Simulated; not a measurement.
# Single-point calculation of Mg2C

- system: Mg2C (Fm-3m, 3 atoms in the cell)
- method: DFT, PBE, plane waves, PAW, no spin polarisation

The structure was built on a prototype by a generator. The geometry comes from this level: r2SCAN (a point of a series of volumes). It belongs to a series of runs on one base structure; here: volume -8%. Figures and captions count atoms from 1; the log counts them from 0 in places.

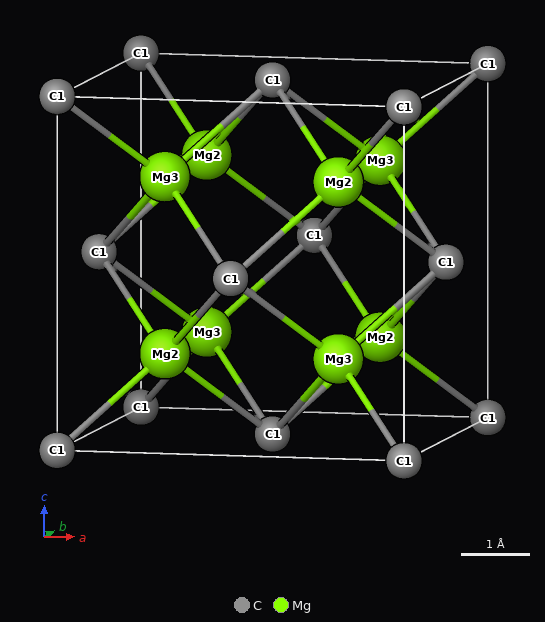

The input geometry (ball-and-stick view of the cell 4 times as large as that of the calculation, set on its symmetry axes, seen slightly off an axis; atoms are numbered from 1 in the order of the input). Near neighbours in the crystal (not all of them lie inside the picture): C has 8 Mg at 2.28 Å; Mg has 4 C at 2.28 Å.

Key numbers

| quantity | value |
| --- | --- |
| outcome | converged |
| space group (tolerance 0.01 Å) | Fm-3m (225) |
| electrons treated | 24 |
| free energy | −4096.9261 eV |
| Fermi energy | 8.993 eV |
| band gap | 0.68 eV |
| pressure | 11.56 GPa |
| largest force (length of the vector) | under 0.001 eV/Å |
| hardware | 2 threads of AMD EPYC (Zen 3), 64 GiB of memory available, shared host |
| peak memory | 0.29 GiB |

The program warns: the cutoff is below the recommended one. The k-point mesh is coarse for a cell of this size, so the results may not be converged.

Input file
```yaml
crystal:
  lattice:
    - [0.0, 2.6366324938, 2.6366324938]
    - [2.6366324938, 0.0, 2.6366324938]
    - [2.6366324938, 2.6366324938, 0.0]
  atoms:
    - { symbol: C, position: [0.0, 0.0, 0.0] }
    - { symbol: Mg, position: [0.25, 0.25, 0.25] }
    - { symbol: Mg, position: [0.75, 0.75, 0.75] }
kpoints:
  mp_grid: { grid: [4, 4, 4] }
hamiltonian:
  xc: pbe
scf:
  occupations: { method: fermi_dirac, width: 0.02 }
  n_extra_bands: 4
output:
  forces: true
  stress: true
  eigenvalues: true
basis:
  ecutwfc: 260
```

Launched with:
```bash
dft run input.yaml --threads 2 --pin off --max-ram 2764MiB --backend cpu --events-out ev --progress --plain --runs-dir out
```

Output
```
Warning: basis.ecutwfc = 260 eV is below the records' recommended 420 eV, and the density's cutoff is lower with it unless basis.ecutrho_ratio is high enough to keep the records' density cutoff: compare with a run at a higher cutoff
scf.n_extra_bands = 4 over 12 filled bands (N_el = 24.0): the run solves 16 bands
Engine: dft, x86_64-unknown-linux-gnu
Pseudopotentials: kind: paw
Pseudopotential: C, paw, valence charge 4, recommended cutoff 420 eV (normal), C.paw
Pseudopotential: Mg, paw, valence charge 10, recommended cutoff 420 eV (normal), Mg.paw
Functional definition: PBE
  parameter kappa = 0.804
  parameter beta = 0.06672455060314922
  exchange = pbe_x(kappa = kappa, mu = beta*pi^2/3)
  correlation = pbe_c(beta = beta)
Crystal: 3 atoms, lattice volume = 36.659 Å³
Basis set: ecut = 260 eV, 339 PW (Γ), exchange–correlation on 40×40×40 points (8 copies of the dense FFT grid, shifted against one another)
Bands: 16, of which v1, the nominal top of the filled ones, is band 12 counted from 1 (11 counted from 0)
Symmetry: 48 space group operations
Space group: Fm-3m (ITA 225), of the structure as read, at distance tolerance 3.3e-5 Å
k-points: 8 of 64
Non-local potential: C, projectors of the file, l = 0: 2, l = 1: 2, l = 2: 1
Non-local potential: Mg, projectors of the file, l = 0: 3, l = 1: 2, l = 2: 1
PAW form: soft (Blöchl's): semilocal exchange-correlation on the pseudo side does not see the compensation charge
PAW one-centre angular grid: C, 110 points (default); XC on 64 Gauss nodes
PAW one-centre angular grid: Mg, 110 points (default); XC on 64 Gauss nodes
Initial density: superposition of atomic densities (neutral atoms: chi_scale 0, normalization atom), corrected by the library's trained network
Initial wavefunctions: pseudopotential atomic-orbital guess
Functional: x = pbe(κ = 0.804, μ = 0.2195149727645171), c = pbe(β = 0.06672455060314922)
SCF iter   1: F=—  HF=-4096.925795 eV  |F-HF|=—  |Δ(HF+E_count)|=         —  Δρ=1.17e-2  dr2=1.85e-2  ethr=1.77e-3  ⟨swp⟩=5.5  Hψ=605  notcnv=0
preconditioner: auto → none  [insulator: Δε(μ)=0.620 eV  Ē_g=10.011 eV  σ=0.020 eV  W_gap=1.00  n_scr=14 (ndim 8)  ℏωp=17.3 eV  f_vac=0.000  D(μ)=0.00/eV (n_scr^D=0)  ε∞_Penn≈4.0]
SCF iter   2: F=—  HF=-4096.924797 eV  |F-HF|=—  |Δ(HF+E_count)|=   9.98e-4  Δρ=4.99e-3  dr2=3.91e-3  ethr=7.72e-5  ⟨swp⟩=2.0  Hψ=254  notcnv=0
SCF iter   3: F=—  HF=-4096.925428 eV  |F-HF|=—  |Δ(HF+E_count)|=   6.31e-4  Δρ=2.40e-3  dr2=6.08e-4  ethr=1.63e-5  ⟨swp⟩=2.2  Hψ=183  notcnv=0
SCF iter   4: F=—  HF=-4096.925904 eV  |F-HF|=—  |Δ(HF+E_count)|=   4.76e-4  Δρ=2.82e-4  dr2=9.02e-6  ethr=2.53e-6  ⟨swp⟩=2.0  Hψ=152  notcnv=0
SCF iter   5: F=—  HF=-4096.926116 eV  |F-HF|=—  |Δ(HF+E_count)|=   2.11e-4  Δρ=2.56e-5  dr2=1.16e-7  ethr=3.76e-8  ⟨swp⟩=2.8  Hψ=203  notcnv=0
SCF iter   6: F=-4096.926116 eV  HF=-4096.926116 eV  |F-HF|=6.89e-10  |Δ(HF+E_count)|=   8.71e-8  Δρ=1.72e-6  dr2=4.51e-10  ethr=4.17e-10  ⟨swp⟩=4.5  Hψ=426  notcnv=0
SCF 1 converged in 6 iterations: F = -4096.926116 eV  dr2 = 4.51e-10
  greatest PAW one-centre occupation: 1.002 electrons in one spin orbital (limit 2), on the Mg atom at site 2 (counted from 0), in its partial waves of l = 1
```

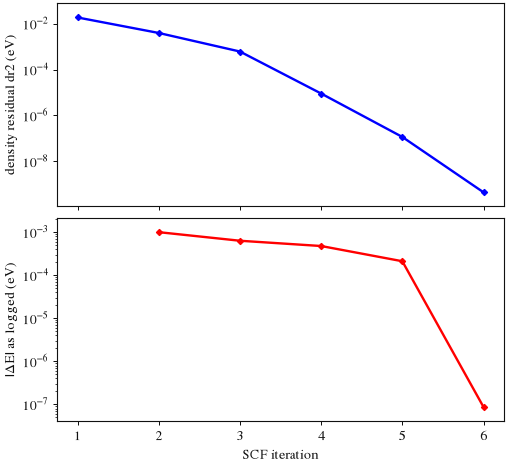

Convergence of the self-consistent field: density residual dr2 and size of the energy change against the SCF iteration. The residual falls at every step.

```
SCF converged after 6 iterations
Free energy (F): -4096.926116 eV
Harris-Foulkes:  -4096.926116 eV  (|F-HF|=6.89e-10)
Internal energy: -4096.926116 eV  (E = F + TS)
E sigma→0 (E₀):  -4096.926116 eV
Fermi energy:    8.992978 eV
--- Per-component energies (eV) ---
  E_band       = -618.435749
  E_kinetic    = 246.031708
  E_local      = -3001.766445  (includes V_loc(G=0)·N_el)
  E_nonlocal   = 214.128864
  E_hartree    = 1060.521632
  E_xc         = -109.269161
  E_vxc        = -138.717917  (∫ρ·V_xc dr)
  E_paw        = -681.671768  (= ΣΔE_a)
  E_vpaw       = -59.155833  (= ΣTr[D̂ρ^β])
  E_aug_tail   = -0.000019  (compensation charges beyond the density's cutoff)
  E_ewald      = -1824.900927
  E_smearing   = -0.000000  (= −TS)
  E_closure    = -0.000000  (closes the sum)
  Σ components = -4096.926116   (vs F -4096.926116, Δ=0.00e0)
--- Forces (eV/Å), atoms counted from 1 ---
  atom   1  C     -0.00000000    -0.00000000     0.00000000
  atom   2  Mg    -0.00000000    -0.00000000    -0.00000000
  atom   3  Mg     0.00000000     0.00000000     0.00000000
  max |Σ_I F_I| component: 1.39e-17 eV/Å
--- Stress (GPa, compression-positive) ---
       11.557698      -0.000000      -0.000000
        0.000000      11.557698       0.000000
       -0.000000      -0.000000      11.557698
  P = ⅓ Tr σ = 11.5577 GPa (115.577 kbar)
--- Band table (eV; the first three rows and the last of 8) ---
  k-point 0: bands = ["-65.9530", "-65.9129", "-32.7231", "-32.7231", "-32.7231", "-32.6403", "-32.6403", "-32.6403", "-2.4636", "8.6530", "8.6530", "8.6530", "10.5912", "15.7422", "15.7422", "15.7422"]
  k-point 1: bands = ["-65.9468", "-65.9190", "-32.7209", "-32.7183", "-32.7183", "-32.6541", "-32.6530", "-32.6530", "-1.7798", "5.7697", "8.4148", "8.4148", "12.3206", "15.4204", "15.4765", "15.4765"]
  k-point 2: bands = ["-65.9322", "-65.9322", "-32.6913", "-32.6887", "-32.6815", "-32.6815", "-32.6802", "-32.6802", "-0.7574", "3.6620", "8.2416", "8.2416", "12.6623", "14.5409", "14.5409", "14.8771"]
  k-point 7: bands = ["-65.9327", "-65.9327", "-32.7563", "-32.7543", "-32.6920", "-32.6920", "-32.6249", "-32.6245", "-0.1679", "5.4732", "5.4732", "6.0614", "11.9440", "15.3268", "16.2378", "16.2378"]
```

Run time: the PBE single point behind this (3 atoms in its input) took 0.27 s of wall time on 2 threads of AMD EPYC 7R43 (Zen 3). The machine was shared with other jobs. The program was a development build.
